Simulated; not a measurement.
Run report: Ti₂₄O₄₈B, geometry relaxation (part 1 of 3)

- system: Ti₂₄O₄₈B (defect cell, 73 atoms in the cell)
- method: DFT, PBEsol, PAW, plane waves

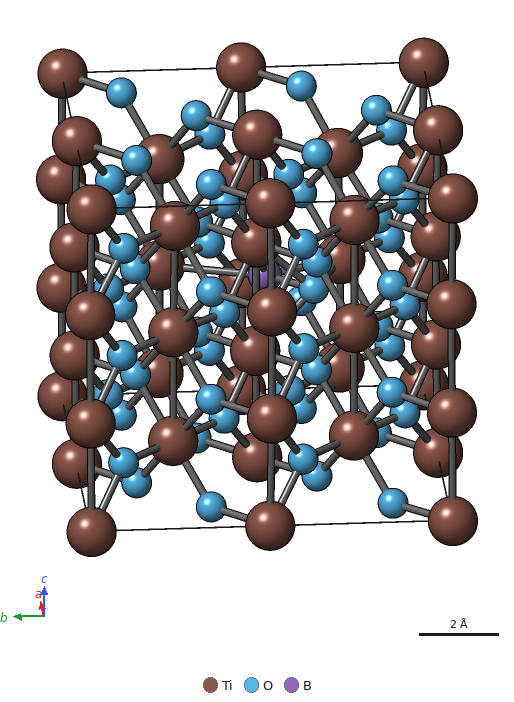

*The starting structure (ball-and-stick view of the cell of the calculation, seen at an oblique angle). An atom can appear more than once, as a periodic image.*

### The input
```yaml
crystal:
  lattice:
    - [9.182828, 0.000000, 0.000000]
    - [0.000000, 9.182828, 0.000000]
    - [0.000000, 0.000000, 8.816612]
  atoms:
    - { symbol: Ti, position: [0.996388, 0.997387, 0.999318] }
    - { symbol: Ti, position: [0.002653, 0.999636, 0.333009] }
    - { symbol: Ti, position: [0.000003, 0.001148, 0.670325] }
    - { symbol: Ti, position: [0.002228, 0.502560, 0.999289] }
    - { symbol: Ti, position: [0.000229, 0.498044, 0.332111] }
    - { symbol: Ti, position: [0.001095, 0.497507, 0.664774] }
    - { symbol: Ti, position: [0.498354, 0.997850, 0.999623] }
    - { symbol: Ti, position: [0.501566, 0.003473, 0.333979] }
    - { symbol: Ti, position: [0.496777, 0.004695, 0.671284] }
    - { symbol: Ti, position: [0.502431, 0.498368, 0.001083] }
    - { symbol: Ti, position: [0.498382, 0.504213, 0.332615], spin: 0.2 }
    - { symbol: Ti, position: [0.500620, 0.501131, 0.668087], spin: 0.2 }
    - { symbol: Ti, position: [0.248752, 0.250848, 0.166840] }
    - { symbol: Ti, position: [0.247907, 0.250217, 0.500946] }
    - { symbol: Ti, position: [0.247127, 0.249349, 0.835752] }
    - { symbol: Ti, position: [0.252604, 0.751021, 0.165553] }
    - { symbol: Ti, position: [0.252715, 0.750696, 0.502417] }
    - { symbol: Ti, position: [0.247586, 0.746545, 0.833833] }
    - { symbol: Ti, position: [0.751919, 0.249979, 0.165820] }
    - { symbol: Ti, position: [0.748613, 0.248143, 0.503219], spin: 0.2 }
    - { symbol: Ti, position: [0.750242, 0.254920, 0.832090] }
    - { symbol: Ti, position: [0.749092, 0.751526, 0.166622] }
    - { symbol: Ti, position: [0.750225, 0.747786, 0.499645] }
    - { symbol: Ti, position: [0.747469, 0.749435, 0.830909] }
    - { symbol: O, position: [0.149828, 0.150658, 0.994930] }
    - { symbol: O, position: [0.155621, 0.152799, 0.336805] }
    - { symbol: O, position: [0.153393, 0.151827, 0.669177] }
    - { symbol: O, position: [0.153051, 0.653510, 0.999340] }
    - { symbol: O, position: [0.151417, 0.654376, 0.333992] }
    - { symbol: O, position: [0.155029, 0.652861, 0.665778] }
    - { symbol: O, position: [0.648608, 0.156656, 0.003819] }
    - { symbol: O, position: [0.652715, 0.151624, 0.331931] }
    - { symbol: O, position: [0.655487, 0.151398, 0.666724] }
    - { symbol: O, position: [0.650181, 0.655359, 0.003387] }
    - { symbol: O, position: [0.651007, 0.651391, 0.331843] }
    - { symbol: O, position: [0.653394, 0.650741, 0.671497] }
    - { symbol: O, position: [0.346209, 0.345486, 0.003083] }
    - { symbol: O, position: [0.348464, 0.346719, 0.331774] }
    - { symbol: O, position: [0.349581, 0.345088, 0.665529] }
    - { symbol: O, position: [0.347373, 0.844512, 0.998556] }
    - { symbol: O, position: [0.347263, 0.847651, 0.333961] }
    - { symbol: O, position: [0.349798, 0.848323, 0.661840] }
    - { symbol: O, position: [0.848846, 0.348282, 0.001223] }
    - { symbol: O, position: [0.849262, 0.348162, 0.335154] }
    - { symbol: O, position: [0.851706, 0.347008, 0.668822] }
    - { symbol: O, position: [0.847616, 0.846562, 0.997533] }
    - { symbol: O, position: [0.848125, 0.844885, 0.333666] }
    - { symbol: O, position: [0.847578, 0.849205, 0.666140] }
    - { symbol: O, position: [0.092464, 0.404038, 0.164871] }
    - { symbol: O, position: [0.099385, 0.401723, 0.504527] }
    - { symbol: O, position: [0.097069, 0.403334, 0.829100] }
    - { symbol: O, position: [0.096050, 0.900882, 0.168906] }
    - { symbol: O, position: [0.101740, 0.904347, 0.499308] }
    - { symbol: O, position: [0.095937, 0.900132, 0.833590] }
    - { symbol: O, position: [0.597702, 0.399402, 0.165118] }
    - { symbol: O, position: [0.537504, 0.339006, 0.504612], spin: 0.2 }
    - { symbol: O, position: [0.596874, 0.403490, 0.835570] }
    - { symbol: O, position: [0.600036, 0.903417, 0.168040] }
    - { symbol: O, position: [0.598507, 0.901658, 0.496922] }
    - { symbol: O, position: [0.601793, 0.896488, 0.832339] }
    - { symbol: O, position: [0.400361, 0.097325, 0.167898] }
    - { symbol: O, position: [0.402642, 0.096839, 0.501593] }
    - { symbol: O, position: [0.401451, 0.099461, 0.830735] }
    - { symbol: O, position: [0.402703, 0.597865, 0.167203] }
    - { symbol: O, position: [0.401411, 0.596695, 0.495660] }
    - { symbol: O, position: [0.402442, 0.595739, 0.833446] }
    - { symbol: O, position: [0.905480, 0.098878, 0.162958] }
    - { symbol: O, position: [0.903460, 0.100241, 0.499156] }
    - { symbol: O, position: [0.902815, 0.094086, 0.833050] }
    - { symbol: O, position: [0.899943, 0.598671, 0.168050] }
    - { symbol: O, position: [0.903423, 0.598486, 0.499567] }
    - { symbol: O, position: [0.908589, 0.596610, 0.835253] }
    - { symbol: B, position: [0.657869, 0.464297, 0.498432], spin: 0.2 }
  symmetry: { detect: false }
kpoints:
  mp_grid: { grid: [1, 1, 1], shift: [0.25, 0.25, 0.25] }
hamiltonian:
  xc: pbesol
magnetization:
  spin_polarized: true
scf:
  occupations: { method: fermi_dirac, width: 0.01 }
relax:
  f_tol: 0.03
  max_steps: 80
  escape_saddle: false
  adjacent_minimum: "off"
output:
  forces: true
  eigenvalues: true
  populations: true
```

Machine: 1 × NVIDIA H100 80GB HBM3, 4 threads of AMD EPYC, 65 GiB of memory available, shared host.

Launched with:
```bash
dft run in.yaml --threads 4 --pin off --max-ram 61750MiB --runs-dir r --events-out ev --progress --plain --backend cuda --devices 0, --max-vram 37GiB
```

### The program's output
```
Pseudopotentials: kind: paw
Functional definition: PBEsol
  exchange = pbesol_x
  correlation = pbesol_c
Crystal: 73 atoms, lattice volume = 743.455 Å³
Basis set: ecut = 420 eV, 14577 PW (Γ), exchange–correlation on 128×128×120 points (8 copies of the dense FFT grid, shifted against one another)
Bands: 363, of which v1, the nominal top of the filled ones, is band 290 counted from 1 (289 counted from 0)
Symmetry: 1 space group operations
k-points: 1
Non-local potential: Ti, projectors of the file, l = 0: 3, l = 1: 2, l = 2: 3, l = 3: 1
Non-local potential: O, projectors of the file, l = 0: 2, l = 1: 2, l = 2: 1
Non-local potential: B, projectors of the file, l = 0: 2, l = 1: 2, l = 2: 1
PAW form: soft (Blöchl's): semilocal exchange-correlation on the pseudo side does not see the compensation charge
PAW frozen core: Ti, regenerated for the run's functional, and the local potential with it (the file was generated under x = pbe(κ = 0.804, μ = 0.2195149727645171), c = pbe(β = 0.06672455060314922))
PAW frozen core: O, regenerated for the run's functional, and the local potential with it (the file was generated under x = pbe(κ = 0.804, μ = 0.2195149727645171), c = pbe(β = 0.06672455060314922))
PAW frozen core: B, regenerated for the run's functional, and the local potential with it (the file was generated under x = pbe(κ = 0.804, μ = 0.2195149727645171), c = pbe(β = 0.06672455060314922))
PAW one-centre angular grid: Ti, 590 points (default); XC on 64 Gauss nodes
PAW one-centre angular grid: O, 110 points (default); XC on 64 Gauss nodes
PAW one-centre angular grid: B, 110 points (default); XC on 64 Gauss nodes
Initial density: superposition of atomic densities (chi_scale 0.1, normalization cell, long waves kept (reshape's long-wave potential 0.18 eV rms))
Starting moments: Σ|m| = 1 μB on 5 of 73 sites
Initial wavefunctions: pseudopotential atomic-orbital guess
Functional: x = pbesol(κ = 0.804, μ = 0.12345679012345678), c = pbesol(β = 0.046)
SCF iter   1: F=—  HF=-86540.900574 eV  |F-HF|=—  |Δ(HF+E_count)|=         —  Δρ=2.99e-2 (↑2.99e-2 ↓2.92e-2)  dr2=2.59e1  dr2_m=6.04e-2  M=1.000 μB ∫|m|=1.066 μB  β_m=0.30  ethr=3.10e-3  ⟨swp⟩=4.0  Hψ=2562  notcnv=0  defer=5
Mixer restart at iter 1: flushing history
preconditioner: auto → Resta (q_TF=auto, 2.617 Å⁻¹)  ε∞=8.6  [insulator: Δε(μ)=0.217 eV  Ē_g=9.740 eV  σ=0.010 eV  W_gap=1.00  n_scr=234 (ndim 8)  ℏωp=26.8 eV  f_vac=0.000  D(μ)=0.00/eV (n_scr^D=0)  ε∞_Penn≈8.6]
spin=Collinear: Resta preconditioning applied to the charge; magnetization (m = ρ↑ − ρ↓) channel mixes plain (no charge-response kernel on spin).
SCF iter   2: F=—  HF=-86539.551547 eV  |F-HF|=—  |Δ(HF+E_count)|=    1.35e0  Δρ=2.05e-2 (↑2.05e-2 ↓2.02e-2)  dr2=1.17e1  dr2_m=3.64e-2  M=1.000 μB ∫|m|=1.115 μB  β_m=0.51  ethr=3.10e-3  ⟨swp⟩=2.0  Hψ=997  notcnv=0  defer=131
SCF iter   3: F=—  HF=-86540.194813 eV  |F-HF|=—  |Δ(HF+E_count)|=   6.43e-1  Δρ=9.99e-3 (↑9.99e-3 ↓9.90e-3)  dr2=3.48e0  dr2_m=8.91e-3  M=1.000 μB ∫|m|=1.067 μB  β_m=0.56  ethr=2.02e-3  ⟨swp⟩=2.0  Hψ=1033  notcnv=0  defer=131
SCF iter   4: F=—  HF=-86540.070561 eV  |F-HF|=—  |Δ(HF+E_count)|=   1.24e-1  Δρ=3.41e-3 (↑3.41e-3 ↓3.25e-3)  dr2=3.63e-1  dr2_m=8.10e-4  M=1.000 μB ∫|m|=1.072 μB  β_m=0.61  ethr=6.01e-4  ⟨swp⟩=2.0  Hψ=1234  notcnv=0  defer=136
SCF iter   5: F=—  HF=-86540.105106 eV  |F-HF|=—  |Δ(HF+E_count)|=   3.45e-2  Δρ=1.64e-3 (↑1.64e-3 ↓1.61e-3)  dr2=7.34e-2  dr2_m=3.52e-4  M=1.000 μB ∫|m|=1.070 μB  β_m=0.75  ethr=6.27e-5  ⟨swp⟩=2.0  Hψ=1124  notcnv=0  defer=136
SCF iter   6: F=—  HF=-86540.150797 eV  |F-HF|=—  |Δ(HF+E_count)|=         —  Δρ=1.04e-3 (↑1.04e-3 ↓1.04e-3)  dr2=3.37e-2  dr2_m=5.77e-5  M=1.000 μB ∫|m|=1.070 μB  β_m=0.75  ethr=1.27e-5  ⟨swp⟩=2.0  Hψ=1179  notcnv=0  defer=136
SCF iter   7: F=—  HF=-86540.155126 eV  |F-HF|=—  |Δ(HF+E_count)|=   4.33e-3  Δρ=3.29e-4 (↑3.29e-4 ↓3.20e-4)  dr2=3.31e-3  dr2_m=1.45e-5  M=1.000 μB ∫|m|=1.071 μB  β_m=0.79  ethr=5.82e-6  ⟨swp⟩=2.0  Hψ=1110  notcnv=0  defer=136
SCF iter   8: F=—  HF=-86540.156082 eV  |F-HF|=—  |Δ(HF+E_count)|=   9.55e-4  Δρ=2.50e-4 (↑2.50e-4 ↓2.49e-4)  dr2=1.95e-3  dr2_m=2.41e-6  M=1.000 μB ∫|m|=1.071 μB  β_m=0.74  ethr=5.71e-7  ⟨swp⟩=2.0  Hψ=1308  notcnv=0  defer=136
SCF iter   9: F=—  HF=-86540.156228 eV  |F-HF|=—  |Δ(HF+E_count)|=   1.46e-4  Δρ=1.22e-4 (↑1.22e-4 ↓1.21e-4)  dr2=4.28e-4  dr2_m=8.21e-7  M=1.000 μB ∫|m|=1.071 μB  β_m=0.69  ethr=3.36e-7  ⟨swp⟩=2.5  Hψ=1270  notcnv=0  defer=136
SCF iter  10: F=—  HF=-86540.156257 eV  |F-HF|=—  |Δ(HF+E_count)|=   2.89e-5  Δρ=3.28e-5 (↑3.28e-5 ↓3.16e-5)  dr2=2.80e-5  dr2_m=2.40e-7  M=1.000 μB ∫|m|=1.071 μB  β_m=0.76  ethr=7.40e-8  ⟨swp⟩=2.0  Hψ=1113  notcnv=0  defer=136
SCF iter  11: F=-86540.156267 eV  HF=-86540.156274 eV  |F-HF|=7.07e-6  |Δ(HF+E_count)|=   1.70e-5  Δρ=2.00e-5 (↑2.00e-5 ↓1.95e-5)  dr2=1.13e-5  dr2_m=5.68e-8  M=1.000 μB ∫|m|=1.071 μB  ethr=3.89e-9  ⟨swp⟩=8.0  Hψ=3019  notcnv=0
SCF 1 converged in 11 iterations: F = -86540.156267 eV  dr2 = 1.13e-5
  greatest PAW one-centre occupation: 0.999 electrons in one spin orbital (limit 2), on the Ti atom at site 5 (counted from 0), in its partial waves of l = 0
relax step   1: F+E_penalty+E_count = -86540.15626690 eV  Δ(F+E_penalty+E_count) = +0.000e0 eV  max|allowed force component| = 4.702e0 eV/Å  Δτ_max = 0.0000 Å  (11 SCF iters, dr2 threshold 2.25e-5 eV, accepted)
Initial density: handed on by an earlier stage of this run
Starting moments: Σ|m| = 1 μB on 5 of 73 sites; this step starts from the density that it was given
Initial wavefunctions: those handed on with the density
iter 1 solved again at ethr=1.23e-4 eV; its pass at ethr=3.10e-3 eV (dr2=7.15e-1 eV) is discarded
SCF iter   1: F=—  HF=-86541.956875 eV  |F-HF|=—  |Δ(HF+E_count)|=         —  Δρ=5.12e-3 (↑5.12e-3 ↓4.26e-3)  dr2=7.15e-1  dr2_m=1.64e-2  M=1.000 μB ∫|m|=1.093 μB  β_m=0.30  ethr=1.23e-4  ⟨swp⟩=1.5  Hψ=2266  notcnv=0  defer=134
preconditioner: auto → Resta (q_TF=auto, 2.617 Å⁻¹)  ε∞=8.8  [insulator: Δε(μ)=0.322 eV  Ē_g=9.565 eV  σ=0.010 eV  W_gap=1.00  n_scr=234 (ndim 8)  ℏωp=26.8 eV  f_vac=0.012  D(μ)=0.00/eV (n_scr^D=0)  ε∞_Penn≈8.8]
spin=Collinear: Resta preconditioning applied to the charge; magnetization (m = ρ↑ − ρ↓) channel mixes plain (no charge-response kernel on spin).
SCF iter   2: F=—  HF=-86541.906638 eV  |F-HF|=—  |Δ(HF+E_count)|=   5.02e-2  Δρ=3.33e-3 (↑3.33e-3 ↓2.78e-3)  dr2=2.54e-1  dr2_m=7.36e-3  M=1.000 μB ∫|m|=1.093 μB  β_m=0.50  ethr=1.23e-4  ⟨swp⟩=2.0  Hψ=1030  notcnv=0  defer=134
SCF iter   3: F=—  HF=-86541.905743 eV  |F-HF|=—  |Δ(HF+E_count)|=   8.95e-4  Δρ=1.14e-3 (↑1.14e-3 ↓1.06e-3)  dr2=3.81e-2  dr2_m=5.92e-4  M=1.000 μB ∫|m|=1.095 μB  β_m=0.54  ethr=4.38e-5  ⟨swp⟩=2.5  Hψ=1127  notcnv=0  defer=134
SCF iter   4: F=—  HF=-86541.911304 eV  |F-HF|=—  |Δ(HF+E_count)|=   5.56e-3  Δρ=4.16e-4 (↑4.15e-4 ↓4.16e-4)  dr2=7.07e-3  dr2_m=5.73e-5  M=1.000 μB ∫|m|=1.097 μB  β_m=0.64  ethr=6.57e-6  ⟨swp⟩=2.0  Hψ=1236  notcnv=0  defer=134
SCF iter   5: F=—  HF=-86541.910216 eV  |F-HF|=—  |Δ(HF+E_count)|=   1.09e-3  Δρ=2.40e-4 (↑2.40e-4 ↓2.26e-4)  dr2=1.56e-3  dr2_m=1.61e-5  M=1.000 μB ∫|m|=1.099 μB  β_m=0.62  ethr=1.22e-6  ⟨swp⟩=2.0  Hψ=1130  notcnv=0  defer=134
SCF iter   6: F=—  HF=-86541.910175 eV  |F-HF|=—  |Δ(HF+E_count)|=   4.10e-5  Δρ=1.18e-4 (↑1.12e-4 ↓1.18e-4)  dr2=3.20e-4  dr2_m=1.04e-5  M=1.000 μB ∫|m|=1.099 μB  β_m=0.68  ethr=2.69e-7  ⟨swp⟩=2.0  Hψ=1115  notcnv=0  defer=134
relax step   2: F+E_penalty+E_count = -86541.91069190 eV  Δ(F+E_penalty+E_count) = -1.754e0 eV  max|allowed force component| = 3.392e0 eV/Å  Δτ_max = 0.1842 Å  (9 SCF iters, dr2 threshold 1.00e-4 eV, accepted)
preconditioner: auto → Resta (q_TF=auto, 2.617 Å⁻¹)  ε∞=8.8  [insulator: Δε(μ)=0.159 eV  Ē_g=9.608 eV  σ=0.010 eV  W_gap=1.00  n_scr=234 (ndim 8)  ℏωp=26.8 eV  f_vac=0.012  D(μ)=0.07/eV (n_scr^D=0)  ε∞_Penn≈8.8]
spin=Collinear: Resta preconditioning applied to the charge; magnetization (m = ρ↑ − ρ↓) channel mixes plain (no charge-response kernel on spin).
relax step   3: F+E_penalty+E_count = -86542.82217679 eV  Δ(F+E_penalty+E_count) = -9.115e-1 eV  max|allowed force component| = 2.439e0 eV/Å  Δτ_max = 0.2000 Å  (9 SCF iters, dr2 threshold 1.00e-4 eV, accepted)
preconditioner: auto → Resta (q_TF=auto, 2.617 Å⁻¹)  ε∞=8.8  [insulator: Δε(μ)=0.143 eV  Ē_g=9.620 eV  σ=0.010 eV  W_gap=1.00  n_scr=234 (ndim 8)  ℏωp=26.8 eV  f_vac=0.011  D(μ)=0.16/eV (n_scr^D=0)  ε∞_Penn≈8.8]
spin=Collinear: Resta preconditioning applied to the charge; magnetization (m = ρ↑ − ρ↓) channel mixes plain (no charge-response kernel on spin).
relax step   4: F+E_penalty+E_count = -86543.30185248 eV  Δ(F+E_penalty+E_count) = -4.797e-1 eV  max|allowed force component| = 9.343e-1 eV/Å  Δτ_max = 0.1154 Å  (10 SCF iters, dr2 threshold 1.00e-4 eV, accepted)
preconditioner: auto → Resta (q_TF=auto, 2.617 Å⁻¹)  ε∞=8.7  [insulator: Δε(μ)=0.046 eV  Ē_g=9.645 eV  σ=0.010 eV  W_gap=0.81  n_scr=234 (ndim 8)  ℏωp=26.8 eV  f_vac=0.012  D(μ)=18.06/eV (n_scr^D=120)  ε∞_Penn≈8.7]
spin=Collinear: Resta preconditioning applied to the charge; magnetization (m = ρ↑ − ρ↓) channel mixes plain (no charge-response kernel on spin).
relax step   5: F+E_penalty+E_count = -86543.91301835 eV  Δ(F+E_penalty+E_count) = -6.112e-1 eV  max|allowed force component| = 1.128e0 eV/Å  Δτ_max = 0.1954 Å  (11 SCF iters, dr2 threshold 1.00e-4 eV, accepted)
preconditioner: auto → Resta (q_TF=auto, 2.617 Å⁻¹)  ε∞=8.7  [insulator: Δε(μ)=0.046 eV  Ē_g=9.681 eV  σ=0.010 eV  W_gap=0.82  n_scr=234 (ndim 8)  ℏωp=26.8 eV  f_vac=0.013  D(μ)=16.50/eV (n_scr^D=92)  ε∞_Penn≈8.7]
spin=Collinear: Resta preconditioning applied to the charge; magnetization (m = ρ↑ − ρ↓) channel mixes plain (no charge-response kernel on spin).
relax step   6: F+E_penalty+E_count = -86544.27284446 eV  Δ(F+E_penalty+E_count) = -3.598e-1 eV  max|allowed force component| = 1.313e0 eV/Å  Δτ_max = 0.1952 Å  (11 SCF iters, dr2 threshold 1.00e-4 eV, accepted)
preconditioner: auto → Resta (q_TF=auto, 2.617 Å⁻¹)  ε∞=8.6  [insulator: Δε(μ)=0.067 eV  Ē_g=9.689 eV  σ=0.010 eV  W_gap=0.93  n_scr=234 (ndim 8)  ℏωp=26.8 eV  f_vac=0.013  D(μ)=6.64/eV (n_scr^D=26)  ε∞_Penn≈8.6]
spin=Collinear: Resta preconditioning applied to the charge; magnetization (m = ρ↑ − ρ↓) channel mixes plain (no charge-response kernel on spin).
relax step   7: F+E_penalty+E_count = -86544.59039915 eV  Δ(F+E_penalty+E_count) = -3.176e-1 eV  max|allowed force component| = 1.223e0 eV/Å  Δτ_max = 0.0998 Å  (9 SCF iters, dr2 threshold 1.00e-4 eV, accepted)
preconditioner: auto → Resta (q_TF=auto, 2.617 Å⁻¹)  ε∞=8.6  [insulator: Δε(μ)=0.065 eV  Ē_g=9.701 eV  σ=0.010 eV  W_gap=0.93  n_scr=234 (ndim 8)  ℏωp=26.8 eV  f_vac=0.014  D(μ)=7.22/eV (n_scr^D=26)  ε∞_Penn≈8.6]
spin=Collinear: Resta preconditioning applied to the charge; magnetization (m = ρ↑ − ρ↓) channel mixes plain (no charge-response kernel on spin).
relax step   8: F+E_penalty+E_count = -86544.83349478 eV  Δ(F+E_penalty+E_count) = -2.431e-1 eV  max|allowed force component| = 7.979e-1 eV/Å  Δτ_max = 0.1353 Å  (8 SCF iters, dr2 threshold 1.00e-4 eV, accepted)
preconditioner: auto → Resta (q_TF=auto, 2.617 Å⁻¹)  ε∞=8.6  [insulator: Δε(μ)=0.057 eV  Ē_g=9.724 eV  σ=0.010 eV  W_gap=0.89  n_scr=234 (ndim 8)  ℏωp=26.8 eV  f_vac=0.014  D(μ)=10.44/eV (n_scr^D=56)  ε∞_Penn≈8.6]
spin=Collinear: Resta preconditioning applied to the charge; magnetization (m = ρ↑ − ρ↓) channel mixes plain (no charge-response kernel on spin).
```

The PBEsol relaxation behind this (73 atoms in its input) took 1.9 min of wall time on one NVIDIA H100 GPU, with 4 threads of AMD EPYC 7R13. The machine was shared with other jobs. The program was a development build.
